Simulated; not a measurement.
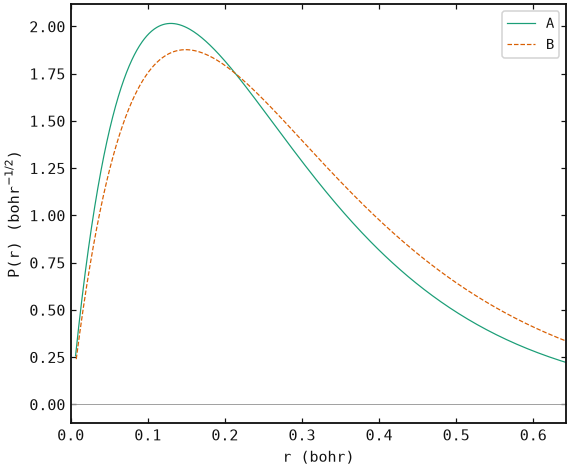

Two nuclei with the same 3 electrons, [He] 2s1 (high spin), were computed: N⁴⁺; O⁵⁺. Level of theory: non-relativistic Kohn-Sham, exchange-only LDA, spin-polarised, spherical densities, point nucleus. Computed with the in-house radial solver.

The plot shows P(r) = r R(r) of the 1s down orbital in both runs.

### Which curve belongs to which run?

A is O⁵⁺ (⟨r⟩ = 0.199 bohr, eigenvalue −646.6 eV); B is N⁴⁺ (⟨r⟩ = 0.230 bohr, eigenvalue −472.5 eV). The larger nuclear charge pulls the orbital in.

Timing: two timed runs behind this took 0.52 s of wall time each, on one thread (processor not recorded).
